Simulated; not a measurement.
# Zn4SO3: a closer look at a trial structure

The task, for Zn4SO3: see whether it has a gap, which orbitals make up the states near it and how charge is shared, get the carriers' masses and repeat the electronic structure at other levels of theory.

Computed with an electronic-structure code (DFT PBE, scalar-relativistic, plane waves, PAW, unless a step names another level, unless a step's input says otherwise).

## (1) The system as given

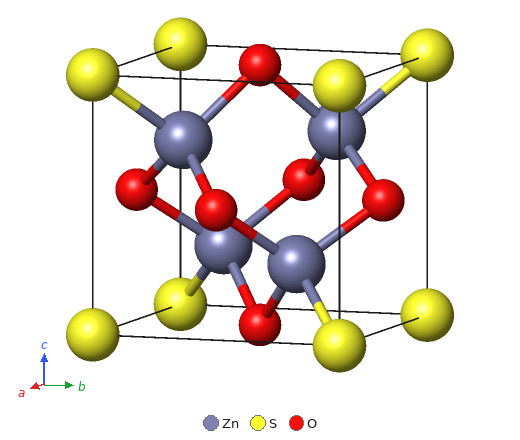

Start, viewed slightly off an axis; zinc blue, sulfur yellow, oxygen red. Atoms on the faces are drawn again on the opposite ones.

As a file:

```
Zn S O
1.0
     4.82028    0.00000    0.00000
     0.00000    4.82028    0.00000
     0.00000    0.00000    4.82028
Zn S O
4 1 3
Cartesian
  3.5157 3.5157 1.3046
  3.5157 1.3046 3.5157
  1.3046 3.5157 3.5157
  1.3046 1.3046 1.3046
  0.0000 0.0000 0.0000
  0.0000 2.4101 2.4101
  2.4101 0.0000 2.4101
  2.4101 2.4101 0.0000
```

It is the end of an earlier relaxation with the same method, from a generated guess; it needn't be the stable form of this composition. At a tolerance of 0.02 Å it has space group P-43m (No. 215); it has 14.00 Å³/atom, an uncorrected energy of -1.19 eV/atom over the elements.

## (2) Electronic structure at the relaxed geometry

The input, input.yaml:

```yaml
crystal:
  lattice:
    - [4.8202831846, 0.0, 0.0]
    - [0.0, 4.8202831846, 0.0]
    - [0.0, 0.0, 4.8202831846]
  atoms:
    - { symbol: Zn, position: [0.7293578668, 0.7293578668, 0.2706421332] }
    - { symbol: Zn, position: [0.7293578668, 0.2706421332, 0.7293578668] }
    - { symbol: Zn, position: [0.2706421332, 0.7293578668, 0.7293578668] }
    - { symbol: Zn, position: [0.2706421332, 0.2706421332, 0.2706421332] }
    - { symbol: S, position: [0.0, 0.0, 0.0] }
    - { symbol: O, position: [0.0, 0.5, 0.5] }
    - { symbol: O, position: [0.5, 0.0, 0.5] }
    - { symbol: O, position: [0.5, 0.5, 0.0] }
basis:
  ecutwfc: 420
kpoints:
  mp_grid: { grid: [8, 8, 8] }
  band_path:
    path:
      - [[0.0, 0.0, 0.0], [0.0, 0.5, 0.0], [0.5, 0.5, 0.0], [0.0, 0.0, 0.0], [0.5, 0.5, 0.5], [0.0, 0.5, 0.0]]
      - [[0.5, 0.5, 0.5], [0.5, 0.5, 0.0]]
    npoints: 14
hamiltonian:
  xc: pbe
scf:
  occupations: { method: gaussian, width: 0.02 }
  n_extra_bands: 20
output:
  forces: true
  stress: true
  eigenvalues: true
  populations: true
  dos: { projected: true, de: 0.02, nscf_kmesh: { grid: [12, 12, 12] } }
  bader: true
  write_density: true
  write_potential: true
  elf: true
  volumetric_format: npy
```

Started as:

```console
$ dft run input.yaml --threads 1 --pin off --max-ram 2560MiB --backend cpu --events-out ev --progress --plain --runs-dir out
```

Output:

```text
Warning: RAYON_NUM_THREADS=1 ignored (pool sized by the plan → 1); use --threads N
scf.n_extra_bands = 20 over 36 filled bands (N_el = 72.0): the run solves 56 bands
Engine: dft, aarch64-unknown-linux-gnu
Pseudopotentials: kind: paw
Pseudopotential: Zn, paw, valence charge 12, recommended cutoff 420 eV (normal), Zn.paw
Pseudopotential: S, paw, valence charge 6, recommended cutoff 420 eV (normal), S.paw
Pseudopotential: O, paw, valence charge 6, recommended cutoff 420 eV (normal), O.paw
Functional definition: PBE
  parameter kappa = 0.804
  parameter beta = 0.06672455060314922
  exchange = pbe_x(kappa = kappa, mu = beta*pi^2/3)
  correlation = pbe_c(beta = beta)
Crystal: 8 atoms, lattice volume = 112.000 Å³
Basis set: ecut = 420 eV, 2109 PW (Γ), exchange–correlation on 72×72×72 points (8 copies of the dense FFT grid, shifted against one another)
Bands: 56, of which v1, the nominal top of the filled ones, is band 36 counted from 1 (35 counted from 0)
Symmetry: 24 space group operations
Space group: P-43m (ITA 215), of the structure as read, at distance tolerance 4.8e-5 Å
k-points: 35 of 512 (time reversal used)
Non-local potential: Zn, projectors of the file, l = 0: 2, l = 1: 2, l = 2: 3, l = 3: 1
Non-local potential: S, projectors of the file, l = 0: 2, l = 1: 2, l = 2: 2
Non-local potential: O, projectors of the file, l = 0: 2, l = 1: 2, l = 2: 1
PAW form: soft (Blöchl's): semilocal exchange-correlation on the pseudo side does not see the compensation charge
PAW one-centre angular grid: Zn, 590 points (default); XC on 64 Gauss nodes
PAW one-centre angular grid: S, 110 points (default); XC on 64 Gauss nodes
PAW one-centre angular grid: O, 110 points (default); XC on 64 Gauss nodes
Initial density: superposition of atomic densities (neutral atoms: chi_scale 0, normalization atom), corrected by the library's trained network
Initial wavefunctions: pseudopotential atomic-orbital guess
Functional: x = pbe(κ = 0.804, μ = 0.2195149727645171), c = pbe(β = 0.06672455060314922)
SCF iter   1: F=—  HF=-15882.619914 eV  |F-HF|=—  |Δ(HF+E_count)|=         —  Δρ=2.65e-3  dr2=6.51e-3  ethr=1.77e-3  ⟨swp⟩=6.3  Hψ=8807  notcnv=0  defer=185
preconditioner: auto → Resta (q_TF=auto, 2.535 Å⁻¹)  ε∞=4.8  [insulator: Δε(μ)=0.464 eV  Ē_g=15.251 eV  σ=0.020 eV  W_gap=1.00  n_scr=26 (ndim 8)  ℏωp=29.8 eV  f_vac=0.023  D(μ)=0.00/eV (n_scr^D=0)  ε∞_Penn≈4.8]
SCF iter   2: F=—  HF=-15882.619519 eV  |F-HF|=—  |Δ(HF+E_count)|=   3.95e-4  Δρ=1.47e-3  dr2=2.58e-3  ethr=9.05e-6  ⟨swp⟩=1.9  Hψ=2938  notcnv=0  defer=446
SCF iter   3: F=—  HF=-15882.619213 eV  |F-HF|=—  |Δ(HF+E_count)|=   3.06e-4  Δρ=3.71e-4  dr2=2.60e-4  ethr=3.59e-6  ⟨swp⟩=2.1  Hψ=2961  notcnv=0  defer=446
SCF iter   4: F=—  HF=-15882.619196 eV  |F-HF|=—  |Δ(HF+E_count)|=   1.69e-5  Δρ=2.56e-4  dr2=4.86e-5  ethr=3.62e-7  ⟨swp⟩=2.0  Hψ=2606  notcnv=0  defer=446
SCF iter   5: F=—  HF=-15882.619230 eV  |F-HF|=—  |Δ(HF+E_count)|=   3.40e-5  Δρ=1.30e-4  dr2=1.44e-5  ethr=6.76e-8  ⟨swp⟩=2.0  Hψ=2610  notcnv=0  defer=446
SCF iter   6: F=—  HF=-15882.619227 eV  |F-HF|=—  |Δ(HF+E_count)|=   2.51e-6  Δρ=7.35e-5  dr2=5.34e-6  ethr=2.00e-8  ⟨swp⟩=2.0  Hψ=2603  notcnv=0  defer=446
SCF iter   7: F=—  HF=-15882.619227 eV  |F-HF|=—  |Δ(HF+E_count)|=   5.14e-8  Δρ=2.33e-5  dr2=4.79e-7  ethr=7.41e-9  ⟨swp⟩=2.1  Hψ=2644  notcnv=0  defer=446
SCF iter   8: F=-15882.619227 eV  HF=-15882.619227 eV  |F-HF|=1.20e-8  |Δ(HF+E_count)|=   8.63e-8  Δρ=7.90e-6  dr2=5.34e-8  ethr=1.39e-10  ⟨swp⟩=14.6  Hψ=14343  notcnv=0
SCF 1 converged in 8 iterations: F = -15882.619227 eV  dr2 = 5.34e-8
NSCF: frozen V_eff on 86 k-points
NSCF: frozen V_eff on 84 k-points
SCF converged after 8 iterations
Free energy (F): -15882.619227 eV
Harris-Foulkes:  -15882.619227 eV  (|F-HF|=1.20e-8)
Internal energy: -15882.619227 eV  (E = F + TS)
E sigma→0 (E₀):  -15882.619227 eV
Fermi energy:    6.762966 eV
--- Per-component energies (eV) ---
  E_band       = 77.843723
  E_kinetic    = 1152.473060
  E_local      = -8257.670620  (includes V_loc(G=0)·N_el)
  E_nonlocal   = 2643.393627
  E_hartree    = 3415.903602
  E_xc         = -863.615297
  E_vxc        = -573.297584  (∫ρ·V_xc dr)
  E_paw        = -8397.415540  (= ΣΔE_a)
  E_vpaw       = -1718.880116  (= ΣTr[D̂ρ^β])
  E_aug_tail   = 0.005685  (compensation charges beyond the density's cutoff)
  E_ewald      = -5575.693743
  E_smearing   = -0.000000  (= −TS)
  E_closure    = 0.000000  (closes the sum)
  Σ components = -15882.619227   (vs F -15882.619227, Δ=0.00e0)
--- Forces (eV/Å), atoms counted from 1 ---
  atom   1  Zn    -0.00038290    -0.00038290     0.00038290
  atom   2  Zn    -0.00038290     0.00038290    -0.00038290
  atom   3  Zn     0.00038290    -0.00038290    -0.00038290
  atom   4  Zn     0.00038290     0.00038290     0.00038290
  atom   5  S     -0.00000000     0.00000000     0.00000000
  atom   6  O     -0.00000000     0.00000000     0.00000000
  atom   7  O     -0.00000000     0.00000000     0.00000000
  atom   8  O     -0.00000000    -0.00000000     0.00000000
  max |Σ_I F_I| component: 1.55e-16 eV/Å
--- Stress (GPa, compression-positive) ---
        0.035687      -0.000000       0.000000
        0.000000       0.035687      -0.000000
        0.000000      -0.000000       0.035687
  P = ⅓ Tr σ = 0.0357 GPa (0.357 kbar)
--- Band table (eV; the first three rows and the last of 35) ---
  k-point 0: bands = ["-10.9850", "-10.4422", "-10.4422", "-5.5546", "0.3925", "0.3925", "0.3925", "0.6865", "0.6865", "0.6865", "1.1478", "1.1478", "1.1478", "1.4750", "1.4750", "1.5145", "1.5145", "1.5145", "1.5422", "1.6732", "1.6732", "1.6732", "1.7860", "1.7860", "2.8399", "2.8399", "2.8399", "4.1859", "4.1859", "4.1859", "4.5248", "4.5248", "4.5248", "6.5458", "6.5458", "6.5458", "6.9791", "11.0509", "11.0509", "11.5482", "13.4542", "13.4542", "13.4542", "16.2567", "16.2567", "16.2567", "17.5740", "17.5740", "17.5740", "19.1540", "19.1540", "19.1540", "21.4790", "21.4790", "21.4790", "22.5739"]
  k-point 1: bands = ["-10.9654", "-10.4597", "-10.4418", "-5.5603", "0.3816", "0.4282", "0.4282", "0.6702", "0.7042", "0.7042", "1.1128", "1.1326", "1.1326", "1.4609", "1.4633", "1.4945", "1.4945", "1.5199", "1.5767", "1.6638", "1.6638", "1.6676", "1.7721", "1.8172", "2.8081", "2.8081", "2.9819", "4.1226", "4.1970", "4.1970", "4.3952", "4.5598", "4.5598", "6.0846", "6.4718", "6.4718", "7.5110", "11.1695", "11.2363", "11.7423", "13.4832", "13.4939", "13.4939", "16.2038", "16.3347", "16.3347", "17.2997", "17.5039", "17.5039", "18.7101", "19.2706", "19.2706", "20.8437", "21.5513", "21.5513", "21.9017"]
  k-point 2: bands = ["-10.9110", "-10.5090", "-10.4408", "-5.5743", "0.3530", "0.5199", "0.5199", "0.6317", "0.7580", "0.7580", "1.0528", "1.0879", "1.0879", "1.4235", "1.4335", "1.4498", "1.4498", "1.5353", "1.6060", "1.6348", "1.6348", "1.6526", "1.8355", "1.8886", "2.7249", "2.7249", "3.2994", "3.9739", "4.1154", "4.1820", "4.1820", "4.7149", "4.7149", "5.5042", "6.2702", "6.2702", "8.2852", "11.1924", "11.7300", "12.4768", "13.5811", "13.5811", "13.5878", "16.0506", "16.5311", "16.5311", "16.8012", "17.3519", "17.3519", "17.7520", "19.4692", "19.6155", "19.6155", "20.4488", "21.6420", "21.6420"]
  k-point 34: bands = ["-10.5993", "-10.5993", "-10.5993", "-5.5255", "0.6866", "0.6866", "0.7479", "0.8878", "0.8878", "0.8878", "0.9577", "0.9577", "0.9577", "1.2256", "1.2256", "1.2256", "1.5933", "1.5933", "1.5933", "1.6449", "1.6449", "1.6449", "1.6614", "1.6718", "1.6718", "2.0129", "2.0129", "2.0129", "5.1929", "5.1929", "5.4920", "5.4920", "5.4920", "6.2221", "6.2221", "6.2221", "10.3052", "10.3052", "10.3052", "12.2307", "14.0502", "15.4195", "15.4195", "15.4195", "16.3720", "16.3720", "16.6870", "16.6870", "16.6870", "18.2485", "18.2485", "18.2485", "20.8968", "22.0091", "22.0091", "22.0091"]
--- Löwdin populations: 8 sites ---
  site symbol       q [e]
     0     Zn     10.6273
     1     Zn     10.6273
     2     Zn     10.6273
     3     Zn     10.6273
     4      S      7.0805
     5      O      7.2284
     6      O      7.2284
     7      O      7.2284
  spilling = 0.010071 (of n_electrons = 72.000000)
--- Bader charges: 8 sites ---
  site symbol  charge [e]  shift [e]
     0     Zn      1.1193     0.0082
     1     Zn      1.1193     0.0082
     2     Zn      1.1193     0.0082
     3     Zn      1.1193     0.0082
     4      S     -0.8873     0.0064
     5      O     -1.1967     0.0088
     6      O     -1.1967     0.0088
     7      O     -1.1967     0.0088
  estimated error of the sums over rays = 4.1e-4 e
```

Run time: 3 min. Hardware: 1 thread of Arm Neoverse V2, shared host; peak memory 0.57 GiB.

Site by site:

```csv
atom,Löwdin electrons,Bader charge (e),Bader volume (Å³)
Zn1,10.63,+1.12,11.8
Zn2,10.63,+1.12,11.8
Zn3,10.63,+1.12,11.8
Zn4,10.63,+1.12,11.8
S5,7.08,-0.89,23.2
O6,7.23,-1.20,13.8
O7,7.23,-1.20,13.8
O8,7.23,-1.20,13.8
```

The Löwdin counts miss 0.72 of the 72 electrons, which the atomic orbitals do not span, so they are no charges.

From bands.tsv, the levels nearest the gap at the path's corners, in eV from the valence-band top:

```
point  band 33  band 34  band 35  band 36  band 37  band 38  band 39  band 40
    Γ    -2.02     0.00     0.00     0.00     0.43     4.50     4.50     5.00
    X    -1.42    -1.42    -0.70    -0.70     2.95     4.15     6.10     7.14
    M    -1.38    -1.04    -0.56    -0.56     4.00     5.75     5.75     6.25
    Γ    -2.02     0.00     0.00     0.00     0.43     4.50     4.50     5.00
    R    -1.05    -0.32    -0.32    -0.32     3.76     3.76     3.76     5.68
    X    -1.42    -1.42    -0.70    -0.70     2.95     4.15     6.10     7.14
    R    -1.05    -0.32    -0.32    -0.32     3.76     3.76     3.76     5.68
    M    -1.38    -1.04    -0.56    -0.56     4.00     5.75     5.75     6.25
```

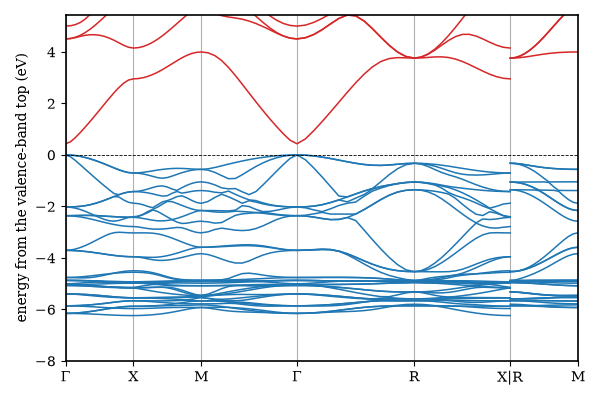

Bands along the path; filled bands blue, empty bands red. Deeper bands lie below the window drawn.

Counts of states by energy window (eV from the valence-band top), total and by projection:

```
from  to  total  Zn 4s  Zn 3d  S 3p  O 2p
  -6  -5  24.93   0.48  20.27  0.87  3.23
  -5  -4  15.33   0.38  13.44  0.36  0.97
  -4  -3   3.95   0.52   1.48  0.46  1.30
  -3  -2   5.57   0.17   1.15  0.67  3.27
  -2  -1   7.61   0.11   1.36  1.01  4.85
  -1   0   4.32   0.03   0.61  1.70  1.88
   0   1   0.03   0.01   0.00  0.00  0.01
   1   2   0.19   0.08   0.00  0.01  0.04
   2   3   0.59   0.28   0.01  0.04  0.12
   3   4   1.23   0.65   0.01  0.08  0.23
   4   5   1.52   0.70   0.00  0.07  0.15
   5   6   2.58   0.96   0.01  0.11  0.23
```

Below -6 eV lie 10 or so more states.

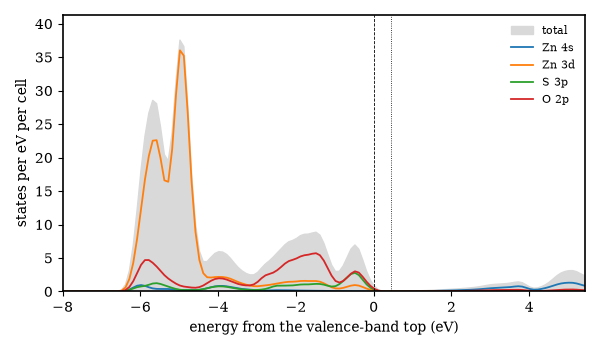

Total and projected density of states, smoothed over about 0.40 eV. The dotted line marks the lowest empty level found on the path.

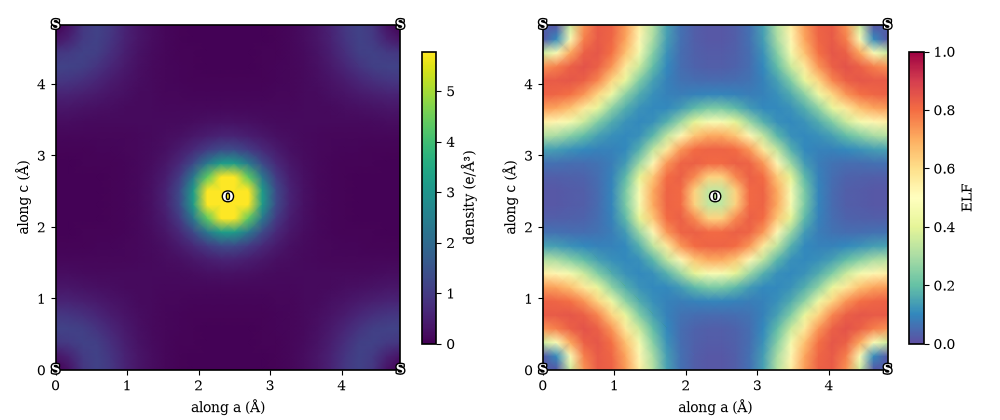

Density (left) and ELF (right) in a lattice plane of the grid's cell (edges 4.82 and 4.82 Å, at 0.000 of the third edge), which holds S and O. Only atoms in the plane are labelled; the density scale stops at 5.78 e/Å³. Both are smooth fields of the valence electrons: close to the nuclei they are not physical.

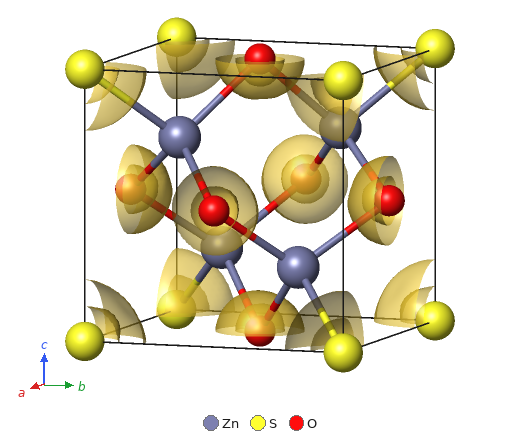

Surface of ELF = 0.77, drawn in one cell.

Outside the cores ELF peaks at 0.89 on the S–Zn line, 0.8 Å from S; 0.83 in the shell around O, 0.6 Å from O.

## (3) Seeking the band edges over the whole zone

The input, input.yaml:

```yaml
crystal:
  lattice:
    - [4.8202831846, 0.0, 0.0]
    - [0.0, 4.8202831846, 0.0]
    - [0.0, 0.0, 4.8202831846]
  atoms:
    - { symbol: Zn, position: [0.7293578668, 0.7293578668, 0.2706421332] }
    - { symbol: Zn, position: [0.7293578668, 0.2706421332, 0.7293578668] }
    - { symbol: Zn, position: [0.2706421332, 0.7293578668, 0.7293578668] }
    - { symbol: Zn, position: [0.2706421332, 0.2706421332, 0.2706421332] }
    - { symbol: S, position: [0.0, 0.0, 0.0] }
    - { symbol: O, position: [0.0, 0.5, 0.5] }
    - { symbol: O, position: [0.5, 0.0, 0.5] }
    - { symbol: O, position: [0.5, 0.5, 0.0] }
basis:
  ecutwfc: 420
kpoints:
  mp_grid: { grid: [8, 8, 8] }
  band_path: { path: [VBM, CBM], npoints: 2 }
hamiltonian:
  xc: pbe
scf:
  occupations: { method: gaussian, width: 0.02 }
output:
  forces: false
  stress: false
  eigenvalues: true
checkpoint:
  read: start.run
  write: ck
  compress: false
  write_wavefunctions: false
  write_every: 100000
```

Started as:

```console
$ dft run input.yaml --threads 1 --pin off --max-ram 2560MiB --backend cpu --events-out ev --progress --plain --runs-dir out
```

Output, shortened:

```text
Warning: checkpoint.read: basis.xc_grid differs: saved 2, current 1 (points along each axis for each point of the dense box; where the key is left out runs that use forces, runs that use the stress, dielectric runs by a finite field, finite-displacement phonons, runs of [...]
Warning: RAYON_NUM_THREADS=1 ignored (pool sized by the plan → 1); use --threads N
[...]
Pseudopotentials: kind: paw
Pseudopotential: Zn, paw, valence charge 12, recommended cutoff 420 eV (normal), Zn.paw
Pseudopotential: S, paw, valence charge 6, recommended cutoff 420 eV (normal), S.paw
Pseudopotential: O, paw, valence charge 6, recommended cutoff 420 eV (normal), O.paw
Functional definition: PBE
[...]
Crystal: 8 atoms, lattice volume = 112.000 Å³
Basis set: ecut = 420 eV, 2109 PW (Γ)
Bands: 44, of which v1, the nominal top of the filled ones, is band 36 counted from 1 (35 counted from 0)
Symmetry: 24 space group operations
Space group: P-43m (ITA 215), of the structure as read, at distance tolerance 4.8e-5 Å
k-points: 35 of 512 (time reversal used)
[...]
SCF iter   1: F=—  HF=-15882.619402 eV  |F-HF|=—  |Δ(HF+E_count)|=         —  Δρ=7.36e-6  dr2=4.33e-8  ethr=1.10e-7  ⟨swp⟩=3.0  Hψ=10631  notcnv=0
[...]
SCF iter   2: F=-15882.619402 eV  HF=-15882.619402 eV  |F-HF|=1.49e-8  |Δ(HF+E_count)|=   5.07e-8  Δρ=3.84e-6  dr2=1.62e-8  ethr=6.02e-11  ⟨swp⟩=5.0  Hψ=4680  notcnv=0
[...]
NSCF: frozen V_eff on 20 k-points
NSCF: frozen V_eff on 20 k-points
NSCF: frozen V_eff on 7 k-points
NSCF: frozen V_eff on 3 k-points
NSCF: frozen V_eff on 3 k-points
NSCF: frozen V_eff on 3 k-points
NSCF: frozen V_eff on 3 k-points
NSCF: frozen V_eff on 3 k-points
NSCF: frozen V_eff on 3 k-points
NSCF: frozen V_eff on 3 k-points
SCF converged after 2 iterations
Free energy (F): -15882.619402 eV
[...]
E sigma→0 (E₀):  -15882.619402 eV
Fermi energy:    6.762962 eV
[...]
--- Band table (eV; the first three rows and the last of 35) ---
[...]
```

Wall time 27 s (1 thread of Arm Neoverse V2, shared host); peak memory 0.38 GiB.

start.run is the saved state of the run that this one goes on from.

(Continued in part 2 of 2.)
